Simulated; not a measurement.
# C₂GeN (SMILES N#C[C]#[Ge-]) (charge −1): what the fields show

The calculation's input:

```
crystal:
  periodic: [false, false, false]
  atoms:
    - {symbol: C, position_ang: [0.000000, 0.000000, -0.817898]}
    - {symbol: C, position_ang: [0.000000, 0.000000, 0.546495]}
    - {symbol: Ge, position_ang: [0.000000, 0.000000, 2.270132]}
    - {symbol: N, position_ang: [0.000000, 0.000000, -1.998730]}
basis:
  gaussian:
    orbitals: def2-TZVPD
total_charge: -1
hamiltonian:
  xc: {name: PBE0}
output: {forces: true, orbitals: {seedname: orbitals}}
```

Run with:

```sh
dft run input.yaml --threads 2 --pin off --max-ram 4350MiB --events-out events.jsonl --progress --plain --runs-dir runs
```

Geometry: PBE0-D3(BJ)/def2-SVPD.

All numbers below come from an electronic-structure code, isolated molecule in a Gaussian basis; Kohn-Sham density functional theory, functional PBE0.

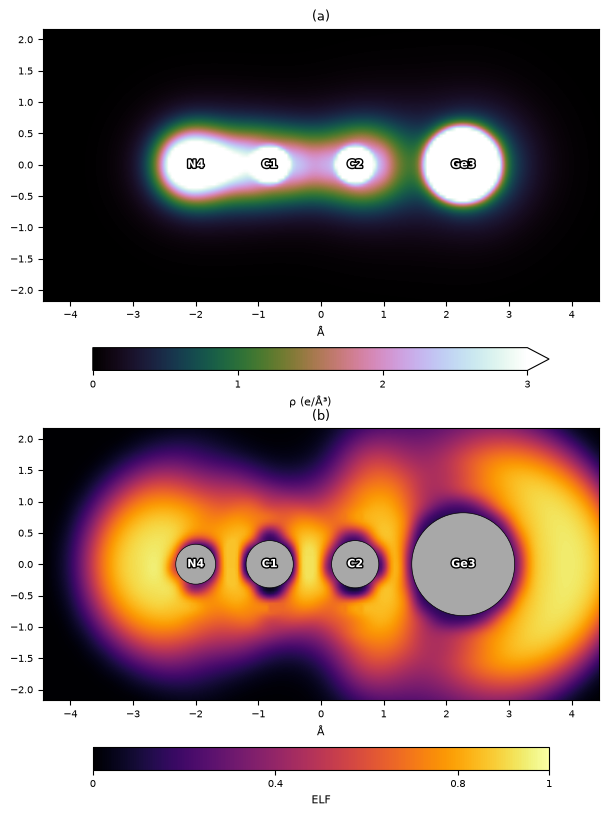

Figure 1. (a) electron density; (b) electron localisation function on a plane that holds the molecular axis. Grey discs cover the atomic cores in the ELF map.

Describe what can be read from this map.

Answer.
- The section cuts through C, Ge and N sites.
- C–N (1.18 Å): ρ is about 3.4 e/Å³ halfway; the ELF peaks at about 0.85 between the atoms (a short, multiple covalent bond).
- C–C (1.36 Å): the density is about 2.1 e/Å³ at the midpoint; the ELF peaks at about 0.90 between the atoms; localised, covalent bonding.
- C–Ge (1.72 Å): ρ is about 1.1 e/Å³ halfway; the ELF peaks at about 0.85 in the valence shell of C, 0.6 Å from its nucleus, and is about 0.40 at the midpoint.
- The ELF also peaks beside N4, away from the bonds: lone-pair regions.

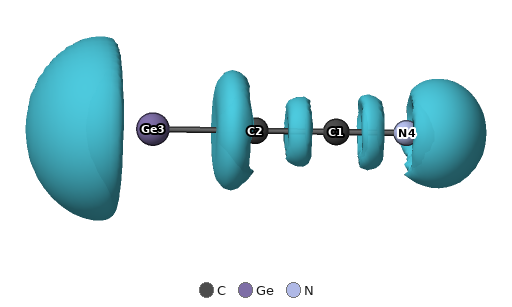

Figure 2. Isosurface of the electron localisation function at 0.8 (cyan), seen from one side. Only the valence region is drawn (cores and ρ < 0.01 e/Å³ removed).

Describe the localisation domains.

Answer. The ELF exceeds this value in one region between bonded C–C atoms (shared pairs), one region between bonded C–N atoms (shared pairs), one lobe of the valence shell of C pointing towards Ge (polar bonds), one lobe on Ge, pointing away from the bonds (lone pairs) and one lobe on N, pointing away from the bonds (lone pairs).

Timing: the run behind this (4 atoms in its input) took 3.3 s of wall time on 2 threads of Arm Neoverse V1. The host was shared, and the program was a development build.
